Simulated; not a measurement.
# Run report: C$_{16}$H$_{7}$N$_{2}$, geometry relaxation (part 1 of 2)

- system: C$_{16}$H$_{7}$N$_{2}$ (slab, 25 atoms in the cell)
- method: DFT LDA, scalar-relativistic, plane waves, PAW, PAW set soft_1, spin-polarised

The input holds or restrains some coordinates. It belongs to a series of runs on one base structure; here: end point B relaxed.

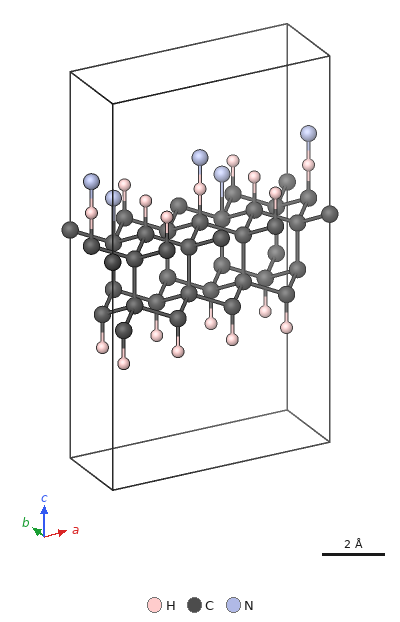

Fig. 1: The structure as given in the input (ball-and-stick view of the 2 × 1 repeat of the cell, with the vacuum cut short, seen slightly off an axis). An atom can appear more than once, as a periodic image.

### Input file
```yaml
crystal:
  lattice:
    - [5.048742, 0.0, 0.0]
    - [2.524371, 4.372339, 0.0]
    - [0.0, 0.0, 17.776426]
  atoms:
    - { symbol: H, position: [0.16666668, 0.16666667, 0.05625428] }
    - { symbol: H, position: [0.66666673, 0.16666667, 0.05625428] }
    - { symbol: H, position: [0.16666669, 0.6666667, 0.05625428] }
    - { symbol: H, position: [0.66666673, 0.6666667, 0.05625428] }
    - { symbol: C, position: [0.16666668, 0.16666667, 0.11813398] }
    - { symbol: C, position: [0.66666673, 0.16666667, 0.11813398] }
    - { symbol: C, position: [0.16666669, 0.6666667, 0.11813398] }
    - { symbol: C, position: [0.66666673, 0.6666667, 0.11813398] }
    - { symbol: C, position: [-0.16666667, 0.33333335, 0.14712097] }
    - { symbol: C, position: [0.33333337, 0.33333335, 0.14712097] }
    - { symbol: C, position: [-0.16666666, 0.83333337, 0.14712097] }
    - { symbol: C, position: [0.33333338, 0.83333337, 0.14712097] }
    - { symbol: C, position: [-0.16666667, 0.33333335, 0.23408195] }
    - { symbol: C, position: [0.33333337, 0.33333335, 0.23408195] }
    - { symbol: C, position: [-0.16666666, 0.83333337, 0.23408195] }
    - { symbol: C, position: [0.33333338, 0.83333337, 0.23408195] }
    - { symbol: C, position: [0.0, 0.0, 0.26306894] }
    - { symbol: C, position: [0.50000004, 0.0, 0.26306894] }
    - { symbol: C, position: [1.0e-08, 0.50000002, 0.26306894] }
    - { symbol: C, position: [0.50000005, 0.50000002, 0.26306894] }
    - { symbol: H, position: [0.50000004, 0.0, 0.32494865] }
    - { symbol: H, position: [1.0e-08, 0.50000002, 0.32494865] }
    - { symbol: H, position: [0.50000005, 0.50000002, 0.32494865] }
    - { symbol: "N", position: [1.0e-08, 0.50000002, 0.3834531], spin: 1.0 }
    - { symbol: "N", position: [0.33333338, 0.83333337, 0.31763559] }
magnetization:
  spin_polarized: true
basis:
  ecutwfc: 420.0
kpoints:
  mp_grid: { grid: [3, 3, 1] }
hamiltonian:
  xc: lda
  pseudopotentials: { kind: paw, paw: { folder: soft_1 } }
scf:
  occupations: { method: gaussian, width: 0.05 }
  lower_state_search: "off"
relax:
  f_tol: 0.03
  max_steps: 60
  adjacent_minimum: "off"
  constraints: [{ sites: [0, 1, 2, 3, 4, 5, 6, 7, 8, 9, 10, 11] }]
```

Run on 2 threads of Arm Neoverse V2, 24 GiB of memory available, shared host.

Launched with:
```bash
dft run input.yaml --threads 2 --pin off --max-ram 5120MiB --backend cpu --events-out ev --progress --plain --runs-dir out
```

### Log
```
Warning: [file] the record states the generating functional pbe (its physics header spells it `PBE`), which answers neither for hamiltonian.xc's functional nor for the lda family's — results may be inconsistent (PPs are generated against a specific XC)
Warning: [file] the record states the generating functional pbe (its physics header spells it `PBE`), which answers neither for hamiltonian.xc's functional nor for the lda family's — results may be inconsistent (PPs are generated against a specific XC)
Warning: [file] the record states the generating functional pbe (its physics header spells it `PBE`), which answers neither for hamiltonian.xc's functional nor for the lda family's — results may be inconsistent (PPs are generated against a specific XC)
Engine: dft, aarch64-unknown-linux-gnu
Pseudopotentials: kind: paw
Pseudopotential: H, paw, valence charge 1, recommended cutoff 420 eV (normal), [file]
Pseudopotential: C, paw, valence charge 4, recommended cutoff 420 eV (normal), [file]
Pseudopotential: N, paw, valence charge 5, recommended cutoff 420 eV (normal), [file]
Functional definition: SPW92
  exchange = slater_x
  correlation = pw_c
Crystal: 25 atoms, lattice volume = 392.411 Å³
Basis set: ecut = 420 eV, 7721 PW (Γ)
Bands: 66, of which v1, the nominal top of the filled ones, is band 41 counted from 1 (40 counted from 0)
Symmetry: 2 space group operations
Space group: Cm (ITA 8), of the structure as read, at distance tolerance 7.3e-5 Å
Magnetic group: BNS 8.32 (UNI 39), of the structure as read, at distance tolerance 7.3e-5 Å
k-points: 4 of 9 (time reversal used)
Non-local potential: H, projectors of the file, l = 0: 2, l = 1: 1
Non-local potential: C, projectors of the file, l = 0: 2, l = 1: 2, l = 2: 1
Non-local potential: N, projectors of the file, l = 0: 2, l = 1: 2, l = 2: 1
PAW form: soft (Blöchl's): semilocal exchange-correlation on the pseudo side does not see the compensation charge
PAW frozen core: C, regenerated for the run's functional, and the local potential with it (the file was generated under x = pbe(κ = 0.804, μ = 0.2195149727645171), c = pbe(β = 0.06672455060314922))
PAW frozen core: N, regenerated for the run's functional, and the local potential with it (the file was generated under x = pbe(κ = 0.804, μ = 0.2195149727645171), c = pbe(β = 0.06672455060314922))
PAW one-centre angular grid: H, 110 points (default); XC on 64 Gauss nodes
PAW one-centre angular grid: C, 110 points (default); XC on 64 Gauss nodes
PAW one-centre angular grid: N, 110 points (default); XC on 64 Gauss nodes
Initial density: superposition of atomic densities (neutral atoms: chi_scale 0, normalization atom)
Starting moments: Σ|m| = 1 μB on 1 of 25 sites
Initial wavefunctions: pseudopotential atomic-orbital guess
Functional: x = slater, c = lda
SCF iter   1: F=—  HF=-4736.529488 eV  |F-HF|=—  |Δ(HF+E_count)|=         —  Δρ=4.61e-2 (↑4.60e-2 ↓4.61e-2)  dr2=3.70e1  dr2_m=2.26e-1  M=1.012 μB ∫|m|=1.196 μB  β_m=0.30  ethr=3.10e-3  ⟨swp⟩=7.4  Hψ=2747  notcnv=0  defer=99
preconditioner: auto → Resta (q_TF=auto, 2.097 Å⁻¹)  ε∞=2.1  [insulator: Δε(μ)=0.067 eV  Ē_g=16.192 eV  σ=0.050 eV  W_gap=0.58  n_scr=64 (ndim 8)  ℏωp=16.9 eV  f_vac=0.557  D(μ)=4.62/eV (n_scr^D=14)  ε∞_Penn≈2.1  vacuum switching on, ρ_ref=1.9e-2 e/Å³]
spin=Collinear: Resta preconditioning applied to the charge; magnetization (m = ρ↑ − ρ↓) channel mixes plain (no charge-response kernel on spin).
SCF iter   2: F=—  HF=-4736.661985 eV  |F-HF|=—  |Δ(HF+E_count)|=   1.32e-1  Δρ=6.62e-2 (↑6.62e-2 ↓5.20e-2)  dr2=1.11e2  dr2_m=4.38e-1  M=0.832 μB ∫|m|=0.873 μB  β_m=0.30  ethr=3.10e-3  ⟨swp⟩=4.8  Hψ=1094  notcnv=0  defer=163
SCF iter   3: F=—  HF=-4731.859832 eV  |F-HF|=—  |Δ(HF+E_count)|=    4.80e0  Δρ=3.58e-2 (↑3.46e-2 ↓3.58e-2)  dr2=3.24e1  dr2_m=2.18e-1  M=1.000 μB ∫|m|=1.067 μB  β_m=0.30  ethr=3.10e-3  ⟨swp⟩=3.2  Hψ=1032  notcnv=0  defer=160
SCF iter   4: F=—  HF=-4728.114123 eV  |F-HF|=—  |Δ(HF+E_count)|=    3.75e0  Δρ=2.02e-2 (↑1.70e-2 ↓2.02e-2)  dr2=1.33e1  dr2_m=3.68e-2  M=0.778 μB ∫|m|=0.858 μB  β_m=0.30  ethr=3.10e-3  ⟨swp⟩=3.2  Hψ=1014  notcnv=0  defer=160
SCF iter   5: F=—  HF=-4726.997149 eV  |F-HF|=—  |Δ(HF+E_count)|=    1.12e0  Δρ=1.23e-2 (↑1.23e-2 ↓5.43e-3)  dr2=5.98e-1  dr2_m=1.15e-1  M=0.749 μB ∫|m|=0.789 μB  β_m=0.30  ethr=3.10e-3  ⟨swp⟩=2.4  Hψ=664  notcnv=0  defer=161
SCF iter   6: F=—  HF=-4726.905526 eV  |F-HF|=—  |Δ(HF+E_count)|=   9.16e-2  Δρ=7.91e-3 (↑7.91e-3 ↓4.27e-3)  dr2=2.02e-1  dr2_m=5.08e-2  M=0.780 μB ∫|m|=0.821 μB  β_m=1.00  ethr=7.38e-4  ⟨swp⟩=2.5  Hψ=668  notcnv=0  defer=164
SCF iter   7: F=—  HF=-4726.885547 eV  |F-HF|=—  |Δ(HF+E_count)|=   2.00e-2  Δρ=4.62e-3 (↑4.62e-3 ↓3.01e-3)  dr2=4.81e-1  dr2_m=9.08e-3  M=0.817 μB ∫|m|=0.872 μB  β_m=1.00  ethr=2.50e-4  ⟨swp⟩=3.0  Hψ=701  notcnv=0  defer=164
SCF iter   8: F=—  HF=-4726.926944 eV  |F-HF|=—  |Δ(HF+E_count)|=   4.14e-2  Δρ=1.12e-2 (↑3.78e-3 ↓1.12e-2)  dr2=1.60e0  dr2_m=9.85e-2  M=1.000 μB ∫|m|=1.109 μB  β_m=1.00  ethr=2.50e-4  ⟨swp⟩=3.2  Hψ=651  notcnv=0  defer=162
SCF iter   9: F=—  HF=-4726.887433 eV  |F-HF|=—  |Δ(HF+E_count)|=   3.95e-2  Δρ=4.53e-3 (↑4.53e-3 ↓2.80e-3)  dr2=4.41e-2  dr2_m=3.30e-2  M=1.070 μB ∫|m|=1.281 μB  β_m=1.00  ethr=2.50e-4  ⟨swp⟩=3.4  Hψ=693  notcnv=0  defer=160
SCF iter  10: F=—  HF=-4726.901235 eV  |F-HF|=—  |Δ(HF+E_count)|=   1.38e-2  Δρ=3.15e-3 (↑1.71e-3 ↓3.15e-3)  dr2=4.96e-2  dr2_m=1.16e-2  M=1.064 μB ∫|m|=1.456 μB  β_m=1.00  ethr=5.45e-5  ⟨swp⟩=2.1  Hψ=732  notcnv=0  defer=159
SCF iter  11: F=—  HF=-4726.937247 eV  |F-HF|=—  |Δ(HF+E_count)|=   3.60e-2  Δρ=5.03e-3 (↑4.52e-3 ↓5.03e-3)  dr2=2.55e-1  dr2_m=2.50e-2  M=0.822 μB ∫|m|=1.179 μB  β_m=0.30  ethr=5.45e-5  ⟨swp⟩=2.9  Hψ=770  notcnv=0  defer=159
SCF iter  12: F=—  HF=-4726.910182 eV  |F-HF|=—  |Δ(HF+E_count)|=   2.71e-2  Δρ=3.32e-3 (↑3.32e-3 ↓8.19e-4)  dr2=4.29e-2  dr2_m=1.24e-2  M=1.029 μB ∫|m|=1.543 μB  β_m=1.00  ethr=5.45e-5  ⟨swp⟩=2.6  Hψ=892  notcnv=0  defer=159
SCF iter  13: F=—  HF=-4726.920018 eV  |F-HF|=—  |Δ(HF+E_count)|=   9.84e-3  Δρ=3.66e-3 (↑3.34e-3 ↓3.66e-3)  dr2=5.44e-2  dr2_m=2.77e-2  M=1.106 μB ∫|m|=1.863 μB  β_m=1.00  ethr=5.30e-5  ⟨swp⟩=1.5  Hψ=424  notcnv=0  defer=159
SCF iter  14: F=—  HF=-4726.955270 eV  |F-HF|=—  |Δ(HF+E_count)|=   3.53e-2  Δρ=6.91e-3 (↑6.57e-3 ↓6.91e-3)  dr2=2.83e-1  dr2_m=8.43e-2  M=1.285 μB ∫|m|=2.428 μB  β_m=1.00  ethr=5.30e-5  ⟨swp⟩=2.0  Hψ=405  notcnv=0  defer=159
SCF iter  15: F=—  HF=-4727.038765 eV  |F-HF|=—  |Δ(HF+E_count)|=   8.35e-2  Δρ=1.19e-2 (↑7.93e-3 ↓1.19e-2)  dr2=1.24e0  dr2_m=1.34e-1  M=1.709 μB ∫|m|=3.007 μB  β_m=1.00  ethr=5.30e-5  ⟨swp⟩=2.1  Hψ=667  notcnv=0  defer=159
SCF iter  16: F=—  HF=-4727.173195 eV  |F-HF|=—  |Δ(HF+E_count)|=   1.34e-1  Δρ=1.20e-2 (↑9.83e-3 ↓1.20e-2)  dr2=2.29e0  dr2_m=6.27e-2  M=2.080 μB ∫|m|=3.268 μB  β_m=1.00  ethr=5.30e-5  ⟨swp⟩=2.4  Hψ=881  notcnv=0  defer=159
SCF iter  17: F=—  HF=-4727.208459 eV  |F-HF|=—  |Δ(HF+E_count)|=   3.53e-2  Δρ=1.08e-2 (↑1.08e-2 ↓1.01e-2)  dr2=2.37e0  dr2_m=1.91e-2  M=2.268 μB ∫|m|=3.315 μB  β_m=0.30  ethr=5.30e-5  ⟨swp⟩=2.0  Hψ=594  notcnv=0  defer=159
Mixer restart at iter 17: flushing history
spin-set hold released at iteration 17 (site moments' squared step at or under half its running peak, from the soft ceiling on): the magnetisation degrees of freedom join the quasi-Newton model from the next iteration; the mixer history was flushed
SCF iter  18: F=—  HF=-4727.432196 eV  |F-HF|=—  |Δ(HF+E_count)|=   2.24e-1  Δρ=2.78e-2 (↑1.00e-2 ↓2.78e-2)  dr2=9.42e0  dr2_m=6.50e-1  M=1.222 μB ∫|m|=1.942 μB  β_m=0.15  ethr=5.30e-5  ⟨swp⟩=4.4  Hψ=1155  notcnv=0  defer=158  recentre
SCF iter  19: F=—  HF=-4727.032079 eV  |F-HF|=—  |Δ(HF+E_count)|=   4.00e-1  Δρ=8.28e-3 (↑8.28e-3 ↓8.11e-3)  dr2=1.34e0  dr2_m=1.06e-2  M=2.182 μB ∫|m|=3.227 μB  β_m=0.09  ethr=5.30e-5  ⟨swp⟩=3.1  Hψ=1094  notcnv=0  defer=161
SCF iter  20: F=—  HF=-4726.934845 eV  |F-HF|=—  |Δ(HF+E_count)|=   9.72e-2  Δρ=6.61e-3 (↑6.61e-3 ↓5.25e-3)  dr2=2.57e-1  dr2_m=6.89e-2  M=1.409 μB ∫|m|=2.974 μB  β_m=0.19  ethr=5.30e-5  ⟨swp⟩=2.8  Hψ=896  notcnv=0  defer=158
SCF iter  21: F=—  HF=-4726.936612 eV  |F-HF|=—  |Δ(HF+E_count)|=   1.77e-3  Δρ=5.97e-3 (↑4.54e-3 ↓5.97e-3)  dr2=2.72e-1  dr2_m=7.21e-2  M=1.239 μB ∫|m|=2.918 μB  β_m=0.30  ethr=5.30e-5  ⟨swp⟩=2.0  Hψ=676  notcnv=0  defer=158
SCF iter  22: F=—  HF=-4726.946043 eV  |F-HF|=—  |Δ(HF+E_count)|=   9.43e-3  Δρ=2.56e-3 (↑2.56e-3 ↓2.25e-3)  dr2=1.93e-2  dr2_m=1.89e-2  M=1.273 μB ∫|m|=3.025 μB  β_m=0.42  ethr=5.30e-5  ⟨swp⟩=2.8  Hψ=685  notcnv=0  defer=158
SCF iter  23: F=—  HF=-4726.966935 eV  |F-HF|=—  |Δ(HF+E_count)|=   2.09e-2  Δρ=3.66e-3 (↑2.14e-3 ↓3.66e-3)  dr2=1.95e-1  dr2_m=1.49e-2  M=1.220 μB ∫|m|=2.879 μB  β_m=0.36  ethr=2.38e-5  ⟨swp⟩=2.2  Hψ=839  notcnv=0  defer=158  recentre
SCF iter  24: F=—  HF=-4726.955236 eV  |F-HF|=—  |Δ(HF+E_count)|=   1.17e-2  Δρ=2.12e-3 (↑1.88e-3 ↓2.12e-3)  dr2=1.65e-2  dr2_m=1.20e-2  M=1.222 μB ∫|m|=2.939 μB  β_m=0.31  ethr=2.38e-5  ⟨swp⟩=2.1  Hψ=635  notcnv=0  defer=158
[...]
  greatest PAW one-centre occupation: 0.873 electrons in one spin orbital (limit 2), on the N atom at site 24 (counted from 0), in its partial waves of l = 0
relax step   1: F+E_penalty+E_count = -4726.96192530 eV  Δ(F+E_penalty+E_count) = +0.000e0 eV  max|allowed force component| = 7.577e0 eV/Å  Δτ_max = 0.0000 Å  (35 SCF iters, dr2 threshold 2.25e-5 eV, accepted)
Initial density: handed on by an earlier stage of this run
Starting moments: Σ|m| = 1 μB on 1 of 25 sites; this step starts from the density that it was given
Initial wavefunctions: those handed on with the density
preconditioner: auto → Resta (q_TF=auto, 2.097 Å⁻¹)  ε∞=2.2  [insulator: Δε(μ)=0.112 eV  Ē_g=15.204 eV  σ=0.050 eV  W_gap=0.74  n_scr=64 (ndim 8)  ℏωp=16.9 eV  f_vac=0.571  D(μ)=4.38/eV (n_scr^D=8)  ε∞_Penn≈2.2  vacuum switching on, ρ_ref=1.7e-2 e/Å³]
spin=Collinear: Resta preconditioning applied to the charge; magnetization (m = ρ↑ − ρ↓) channel mixes plain (no charge-response kernel on spin).
  greatest PAW one-centre occupation: 0.869 electrons in one spin orbital (limit 2), on the N atom at site 24 (counted from 0), in its partial waves of l = 0
relax step   2: F+E_penalty+E_count = -4730.29855453 eV  Δ(F+E_penalty+E_count) = -3.337e0 eV  max|allowed force component| = 6.716e0 eV/Å  Δτ_max = 0.1936 Å  (11 SCF iters, dr2 threshold 1.00e-4 eV, accepted)
eigensolver tolerance schedule calibrated: the retry pair's looser diagonalisation under-reported the residual by θ = 0.06 (0.10/decade); ethr = c·dr2/N_el runs at the constant in force after the calibration composes with the one it found (an armed cap, an earlier calibration), c = 9.5e-2
preconditioner: auto → Resta (q_TF=auto, 2.097 Å⁻¹)  ε∞=2.2  [insulator: Δε(μ)=0.126 eV  Ē_g=15.134 eV  σ=0.050 eV  W_gap=0.92  n_scr=64 (ndim 8)  ℏωp=16.9 eV  f_vac=0.570  D(μ)=1.43/eV (n_scr^D=4)  ε∞_Penn≈2.2  vacuum switching on, ρ_ref=1.7e-2 e/Å³]
spin=Collinear: Resta preconditioning applied to the charge; magnetization (m = ρ↑ − ρ↓) channel mixes plain (no charge-response kernel on spin).
  greatest PAW one-centre occupation: 0.862 electrons in one spin orbital (limit 2), on the N atom at site 24 (counted from 0), in its partial waves of l = 0
relax step   3: F+E_penalty+E_count = -4732.39827446 eV  Δ(F+E_penalty+E_count) = -2.100e0 eV  max|allowed force component| = 5.751e0 eV/Å  Δτ_max = 0.1950 Å  (7 SCF iters, dr2 threshold 1.00e-4 eV, accepted)
preconditioner: auto → Resta (q_TF=auto, 2.097 Å⁻¹)  ε∞=2.2  [insulator: Δε(μ)=0.362 eV  Ē_g=15.110 eV  σ=0.050 eV  W_gap=1.00  n_scr=64 (ndim 8)  ℏωp=16.9 eV  f_vac=0.568  D(μ)=0.00/eV (n_scr^D=0)  ε∞_Penn≈2.2  vacuum switching on, ρ_ref=1.7e-2 e/Å³]
spin=Collinear: Resta preconditioning applied to the charge; magnetization (m = ρ↑ − ρ↓) channel mixes plain (no charge-response kernel on spin).
  greatest PAW one-centre occupation: 0.852 electrons in one spin orbital (limit 2), on the N atom at site 23 (counted from 0), in its partial waves of l = 0
relax step   4: F+E_penalty+E_count = -4733.94763552 eV  Δ(F+E_penalty+E_count) = -1.549e0 eV  max|allowed force component| = 4.573e0 eV/Å  Δτ_max = 0.1940 Å  (7 SCF iters, dr2 threshold 1.00e-4 eV, accepted)
preconditioner: auto → Resta (q_TF=auto, 2.097 Å⁻¹)  ε∞=2.2  [insulator: Δε(μ)=0.449 eV  Ē_g=15.095 eV  σ=0.050 eV  W_gap=1.00  n_scr=64 (ndim 8)  ℏωp=16.9 eV  f_vac=0.567  D(μ)=0.00/eV (n_scr^D=0)  ε∞_Penn≈2.2  vacuum switching on, ρ_ref=1.7e-2 e/Å³]
spin=Collinear: Resta preconditioning applied to the charge; magnetization (m = ρ↑ − ρ↓) channel mixes plain (no charge-response kernel on spin).
  greatest PAW one-centre occupation: 0.853 electrons in one spin orbital (limit 2), on the N atom at site 23 (counted from 0), in its partial waves of l = 0
relax step   5: F+E_penalty+E_count = -4735.12107991 eV  Δ(F+E_penalty+E_count) = -1.173e0 eV  max|allowed force component| = 3.271e0 eV/Å  Δτ_max = 0.1983 Å  (7 SCF iters, dr2 threshold 1.00e-4 eV, accepted)
preconditioner: auto → Resta (q_TF=auto, 2.097 Å⁻¹)  ε∞=2.2  [insulator: Δε(μ)=0.607 eV  Ē_g=15.092 eV  σ=0.050 eV  W_gap=1.00  n_scr=64 (ndim 8)  ℏωp=16.9 eV  f_vac=0.566  D(μ)=0.00/eV (n_scr^D=0)  ε∞_Penn≈2.2  vacuum switching on, ρ_ref=1.7e-2 e/Å³]
spin=Collinear: Resta preconditioning applied to the charge; magnetization (m = ρ↑ − ρ↓) channel mixes plain (no charge-response kernel on spin).
  greatest PAW one-centre occupation: 0.854 electrons in one spin orbital (limit 2), on the N atom at site 23 (counted from 0), in its partial waves of l = 0
relax step   6: F+E_penalty+E_count = -4735.84990128 eV  Δ(F+E_penalty+E_count) = -7.288e-1 eV  max|allowed force component| = 2.082e0 eV/Å  Δτ_max = 0.1950 Å  (7 SCF iters, dr2 threshold 1.00e-4 eV, accepted)
preconditioner: auto → Resta (q_TF=auto, 2.097 Å⁻¹)  ε∞=2.3  [insulator: Δε(μ)=0.710 eV  Ē_g=15.089 eV  σ=0.050 eV  W_gap=1.00  n_scr=64 (ndim 8)  ℏωp=16.9 eV  f_vac=0.565  D(μ)=0.00/eV (n_scr^D=0)  ε∞_Penn≈2.3  vacuum switching on, ρ_ref=1.7e-2 e/Å³]
spin=Collinear: Resta preconditioning applied to the charge; magnetization (m = ρ↑ − ρ↓) channel mixes plain (no charge-response kernel on spin).
  greatest PAW one-centre occupation: 0.855 electrons in one spin orbital (limit 2), on the N atom at site 23 (counted from 0), in its partial waves of l = 0
relax step   7: F+E_penalty+E_count = -4736.30650783 eV  Δ(F+E_penalty+E_count) = -4.566e-1 eV  max|allowed force component| = 1.242e0 eV/Å  Δτ_max = 0.2000 Å  (7 SCF iters, dr2 threshold 1.00e-4 eV, accepted)
preconditioner: auto → Resta (q_TF=auto, 2.097 Å⁻¹)  ε∞=2.3  [insulator: Δε(μ)=0.796 eV  Ē_g=15.065 eV  σ=0.050 eV  W_gap=1.00  n_scr=64 (ndim 8)  ℏωp=16.9 eV  f_vac=0.562  D(μ)=0.00/eV (n_scr^D=0)  ε∞_Penn≈2.3  vacuum switching on, ρ_ref=1.6e-2 e/Å³]
spin=Collinear: Resta preconditioning applied to the charge; magnetization (m = ρ↑ − ρ↓) channel mixes plain (no charge-response kernel on spin).
  greatest PAW one-centre occupation: 0.857 electrons in one spin orbital (limit 2), on the N atom at site 23 (counted from 0), in its partial waves of l = 0
relax step   8: F+E_penalty+E_count = -4736.56346691 eV  Δ(F+E_penalty+E_count) = -2.570e-1 eV  max|allowed force component| = 5.207e-1 eV/Å  Δτ_max = 0.2000 Å  (7 SCF iters, dr2 threshold 1.00e-4 eV, accepted)
preconditioner: auto → Resta (q_TF=auto, 2.097 Å⁻¹)  ε∞=2.3  [insulator: Δε(μ)=0.723 eV  Ē_g=15.047 eV  σ=0.050 eV  W_gap=1.00  n_scr=64 (ndim 8)  ℏωp=16.9 eV  f_vac=0.560  D(μ)=0.00/eV (n_scr^D=0)  ε∞_Penn≈2.3  vacuum switching on, ρ_ref=1.6e-2 e/Å³]
spin=Collinear: Resta preconditioning applied to the charge; magnetization (m = ρ↑ − ρ↓) channel mixes plain (no charge-response kernel on spin).
relax step   9: F+E_penalty+E_count = -4736.62899382 eV  Δ(F+E_penalty+E_count) = -6.553e-2 eV  max|allowed force component| = 1.499e-1 eV/Å  Δτ_max = 0.2000 Å  (7 SCF iters, dr2 threshold 4.76e-5 eV, accepted)
preconditioner: auto → Resta (q_TF=auto, 2.097 Å⁻¹)  ε∞=2.3  [insulator: Δε(μ)=0.815 eV  Ē_g=15.035 eV  σ=0.050 eV  W_gap=1.00  n_scr=64 (ndim 8)  ℏωp=16.9 eV  f_vac=0.559  D(μ)=0.00/eV (n_scr^D=0)  ε∞_Penn≈2.3  vacuum switching on, ρ_ref=1.6e-2 e/Å³]
spin=Collinear: Resta preconditioning applied to the charge; magnetization (m = ρ↑ − ρ↓) channel mixes plain (no charge-response kernel on spin).
relax step  10: F+E_penalty+E_count = -4736.63700500 eV  Δ(F+E_penalty+E_count) = -8.011e-3 eV  max|allowed force component| = 9.827e-2 eV/Å  Δτ_max = 0.0593 Å  (7 SCF iters, dr2 threshold 1.86e-6 eV, accepted)
preconditioner: auto → Resta (q_TF=auto, 2.097 Å⁻¹)  ε∞=2.3  [insulator: Δε(μ)=0.792 eV  Ē_g=15.036 eV  σ=0.050 eV  W_gap=1.00  n_scr=64 (ndim 8)  ℏωp=16.9 eV  f_vac=0.559  D(μ)=0.00/eV (n_scr^D=0)  ε∞_Penn≈2.3  vacuum switching on, ρ_ref=1.6e-2 e/Å³]
spin=Collinear: Resta preconditioning applied to the charge; magnetization (m = ρ↑ − ρ↓) channel mixes plain (no charge-response kernel on spin).
relax step  11: F+E_penalty+E_count = -4736.63762669 eV  Δ(F+E_penalty+E_count) = -6.217e-4 eV  max|allowed force component| = 1.142e-2 eV/Å  Δτ_max = 0.0169 Å  (7 SCF iters, accepted)
```
